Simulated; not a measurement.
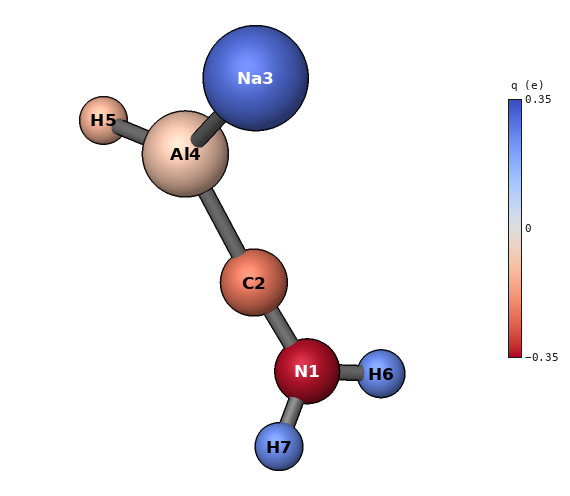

Atoms are coloured by their Mulliken charges. The geometry was computed by an optimisation with PBE0-D4/def2-TZVP. No frequency run is at hand to confirm it as a minimum. Properties computed with RKS PBE0-D4/def2-TZVP.

List the Mulliken charges.

```csv
atom,value (e)
N1,−0.34
C2,−0.23
Na3,0.29
Al4,−0.09
H5,−0.12
H6,0.24
H7,0.24
```

Mulliken values depend strongly on the basis set and can even reverse the polarity of a bond.

The PBE0-D4/def2-TZVP run behind this (7 atoms in its input) took 40 s of wall time on 2 threads of Arm Neoverse V2. The host was shared, so the time is rough. The program was a development build.
